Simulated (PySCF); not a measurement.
**Atomic calculation, with input and output: V⁺**

V⁺, configuration 1s2 2s2 2p6 3s2 3p6 3d3 4s1, multiplicity 3. Computed at this level: unrestricted HSE06, aug-cc-pVDZ, non-relativistic, point nucleus (PySCF).

## Summary

```
      quantity                      value
       outcome                  converged
  total energy        −943.437022 hartree
kinetic energy         942.368311 hartree
          ⟨S²⟩                      3.001
          ⟨L²⟩                      12.01
SCF iterations                          5
      hardware  1 CPU thread, shared host
      CPU time    2.6 s (integrals apart)
```

## Notes

This is not the ground configuration of the species. ⟨S²⟩ is 3.00 where a pure state of this multiplicity has 2.00, so the determinant is spin-contaminated.

## Input
```python
from pyscf import gto, scf, dft, mp, cc
import basis_set_exchange as bse
mol = gto.M(atom="V 0 0 0", charge=1, spin=2, symmetry="D2h",
            basis=gto.basis.parse(bse.get_basis("aug-cc-pVDZ", elements=["V"], fmt="nwchem")))
mf = dft.UKS(mol, xc="HSE06")
mf.irrep_nelec = {'Ag': (3, 4), 'B1g': (1, 0), 'B2g': (1, 0), 'B3g': (1, 0), 'B1u': (2, 2), 'B2u': (2, 2), 'B3u': (2, 2)}
mf.kernel()
```

The script is an equivalent of what the driver set up; the driver started from orbitals of its own, so the log can be shorter than this script's would be, and it computed the properties (radii, ⟨L²⟩, response) afterwards. It held the occupations shell by shell, which the script's counts by irreducible representation don't always enforce.

## Output (extracts)
```
damping factor = 0
level_shift factor = 0
DIIS = <class 'pyscf.scf.diis.CDIIS'>
diis_start_cycle = 1
diis_space = 10
diis_damp = 0
SCF conv_tol = 1e-09
SCF conv_tol_grad = None
number electrons alpha = 12  beta = 10
XC functionals = HSE06
    J. Heyd, G. E. Scuseria, and M. Ernzerhof.,  J. Chem. Phys. 118, 8207 (2003)
    J. Heyd, G. E. Scuseria, and M. Ernzerhof.,  J. Chem. Phys. 124, 219906 (2006)
    A. V. Krukau, O. A. Vydrov, A. F. Izmaylov, and G. E. Scuseria.,  J. Chem. Phys. 125, 224106 (2006)
cycle= 1 E= -943.436942053481  delta_E= -0.00431  |g|= 0.0123  |ddm|= 1.25
cycle= 2 E= -943.43700057773  delta_E= -5.85e-05  |g|= 0.00681  |ddm|= 0.195
cycle= 3 E= -943.437021686462  delta_E= -2.11e-05  |g|= 0.000764  |ddm|= 0.0413
cycle= 4 E= -943.43702197146  delta_E= -2.85e-07  |g|= 9.83e-06  |ddm|= 0.00811
cycle= 5 E= -943.437021971542  delta_E= -8.22e-11  |g|= 6.49e-07  |ddm|= 0.000159
converged SCF energy = -943.437021971542  <S^2> = 3.0008133  2S+1 = 3.6060024
```

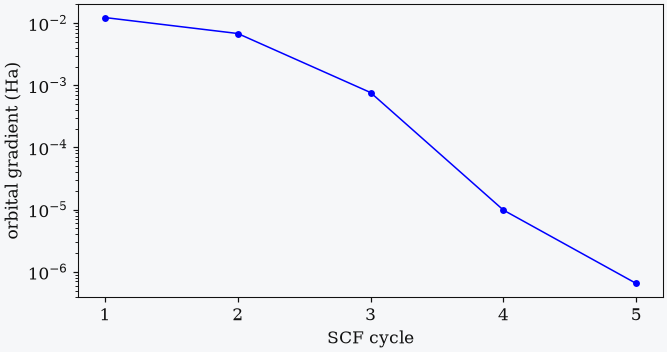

Fig. 1: Convergence: orbital gradient against the SCF cycle. The residual falls at every step. It goes from 0.012 to 6.5×10⁻⁷ in 5 steps.

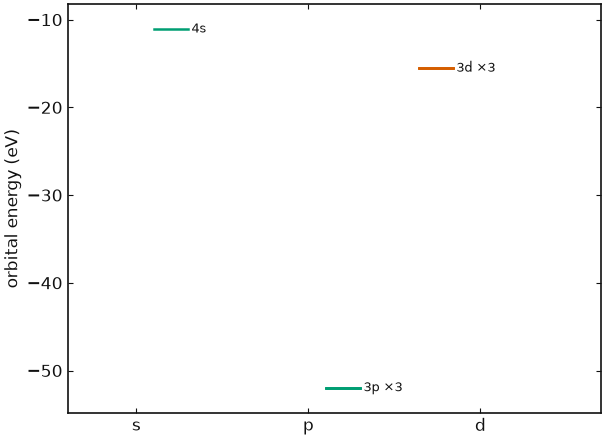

Fig. 2: Orbital energies of the mean field, from the top down to −52.0 eV, by angular momentum, α spin at the left of each column and β at the right; ×n counts the orbitals under one label. The highest filled orbital is 4s β at −11.1 eV, the lowest empty one d α at −11.0 eV.
